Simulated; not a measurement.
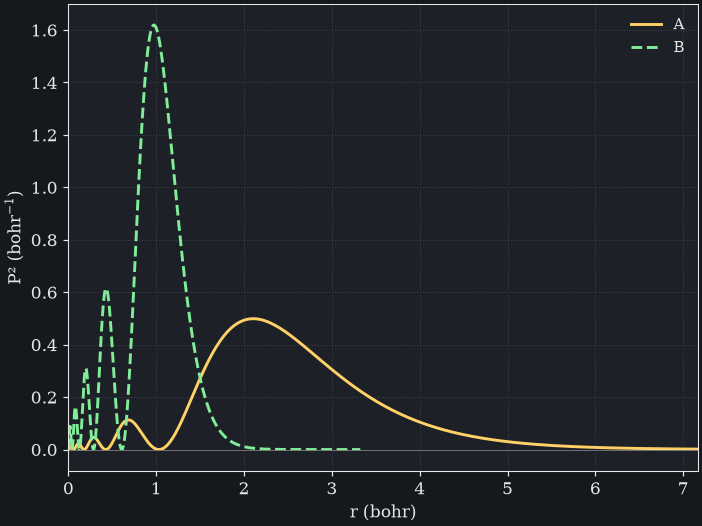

Two nuclei with the same 84 electrons, [Xe] 4f14 5d10 6s2 6p4 (6p1/2: 2, 6p3/2: 2), were computed: Po; Rf²⁰⁺. Theory: Dirac Kohn-Sham, PBE, spin-unpolarised, spherical densities, finite nucleus (computed with the in-house radial solver).

The plot shows P² of the 6p1/2 orbital in both runs (large components where relativistic).

> Assign A and B.

A is Po (⟨r⟩ = 2.56 bohr, eigenvalue −7.12 eV); B is Rf²⁰⁺ (⟨r⟩ = 0.982 bohr, eigenvalue −430.8 eV). The larger nuclear charge pulls the orbital in.

Time and hardware: of two timed runs behind this, the shorter took 0.23 s of wall time and the longer 0.25 s, on one thread (processor not recorded).
